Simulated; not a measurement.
**Run report: BSiH4O2F, single-point calculation**

BSiH4O2F, computed with BCCD(T)/ANO-R1, RHF, sfX2C.

The geometry comes from this level: PBE0-D4/def2-TZVP.

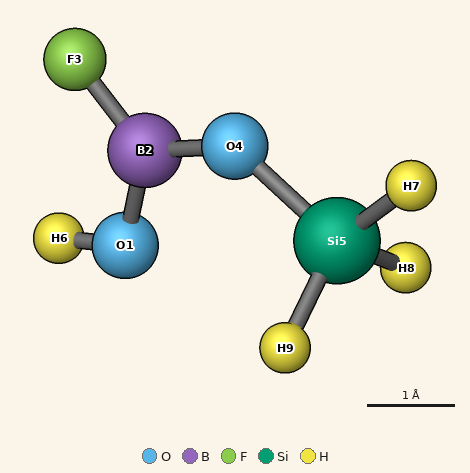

Figure 1. The structure (ball-and-stick view, seen at a tilt; atoms are numbered from 1 in the order of the input).

Input file
```yaml
crystal:
  periodic: [false, false, false]
  atoms:
    - {symbol: O, position_ang: [-1.614100, 0.556700, 0.394000]}
    - {symbol: B, position_ang: [-0.395400, 1.157100, 0.352700]}
    - {symbol: F, position_ang: [-0.277300, 2.450800, 0.657900]}
    - {symbol: O, position_ang: [0.708900, 0.466900, 0.006200]}
    - {symbol: Si, position_ang: [0.934200, -1.114900, -0.425000]}
    - {symbol: H, position_ang: [-2.322500, 1.149900, 0.654100]}
    - {symbol: H, position_ang: [2.381900, -1.273900, -0.690900]}
    - {symbol: H, position_ang: [0.154500, -1.427600, -1.647800]}
    - {symbol: H, position_ang: [0.518200, -2.011000, 0.681800]}
basis:
  gaussian:
    orbitals: ANO-R1.json
    fitting: {mean_field: def2-universal-jkfit}
    nuclear_model: gaussian
scf:
  omitted_lower_state_checks: [increment]
correlation:
  method: bccd_t
  electrons: outside_noble_gas
```

Launch command:
```bash
dft run job.yaml --threads 1 --pin off --max-ram 2610MiB --events-out events.jsonl --progress --plain --runs-dir runs
```

Output
```
Functional definition: HF
  name "HF"
  exchange = exact_x
  correlation = 0
these checks for a lower state are left out or cut short: increment
506 factors; integrals over basis functions are off by at most 1.1e-1 eV
mean field evaluation 1: about -15404.4882 eV, gradient 4.2e1 eV
mean field evaluation 2: about -15407.2250 eV, gradient 2.3e1 eV
mean field evaluation 4: about -15408.1157 eV, gradient 7.6e-1 eV
mean field evaluation 8: about -15404.4885 eV, gradient 4.2e1 eV
mean field -15408.11782758 eV, -566.2378861662 hartree, gradient 1.3e-6 eV, S^2 0.000000; 0 other end points of the search recorded, 0 dependent functions left out
9 core orbitals not correlated: weight in the atoms' cores, before any rotation towards them, 1.000 or more for the frozen orbitals, at most 0.000 for the correlated occupied ones
reference -15408.11782758 eV, -566.2378861662 hartree; 15, 15 occupied and 70, 70 virtual orbitals, 506 factors
second order -20.41592213 eV of doubles, -0.00000000 eV of singles
cycle   1  -20.66877040 eV  change   -2.5e-1 eV  update   1.0e-1
cycle   2  -21.13056408 eV  change   -4.6e-1 eV  update   2.9e-2
cycle   3  -21.24000269 eV  change   -1.1e-1 eV  update   1.6e-2
cycle   4  -21.22738804 eV  change    1.3e-2 eV  update   3.4e-3
cycle   5  -21.22371123 eV  change    3.7e-3 eV  update   1.2e-3
cycle   6  -21.22391106 eV  change   -2.0e-4 eV  update   3.7e-4
cycle   7  -21.22378420 eV  change    1.3e-4 eV  update   1.1e-4
cycle   8  -21.22369203 eV  change    9.2e-5 eV  update   3.3e-5
cycle   9  -21.22368527 eV  change    6.8e-6 eV  update   1.2e-5
perturbative correction -0.52468330 eV, -0.0192817555 hartree
Total energy: -15429.86619615 eV, -567.0371239695 hartree
Relativity: scalar
Checks for a lower state left out: increment
```

Results in brief

```csv
quantity,value
outcome,converged
total energy,−567.037124 hartree
SCF energy,−566.237886 hartree
MP2 energy,−566.988157 hartree
correlation energy,−0.799238 hartree
(T) correction,−0.019282 hartree
basis functions,94
T1 diagnostic,0.012
SCF solution under orbital rotations,stable
hardware,"1 thread of AMD EPYC (Zen 5), 64 GiB of memory available, shared host"
wall time,4.8 s
peak memory,0.39 GiB
```
